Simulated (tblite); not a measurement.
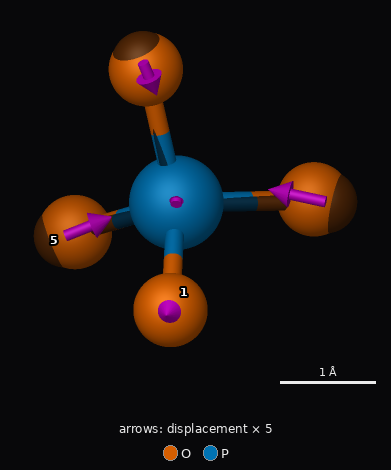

A relaxation of PO4 (charge −3). The starting structure is drawn faded, the final one solid; purple arrows show the displacements, magnified 5 times. The two geometries are superimposed by the best rigid fit.

The picture is a ball-and-stick view, seen at a tilt.

Level of theory: GFN2-xTB geometry optimisation, gas phase in tblite. 

Describe the change and its energy.

Answer. An O atom moves most after the best rigid fit: 0.13 Å. By element the largest moves are O 0.13 Å, P 0.02 Å. Some distances before and after: O–P 1.697 → 1.584 Å, O–P 1.510 → 1.585 Å. Bond angles that change, for instance: O–P–O 113.0° → 109.5°, O–P–O 107.3° → 109.5°. After 11 geometry steps the energy has fallen by 0.490 eV.
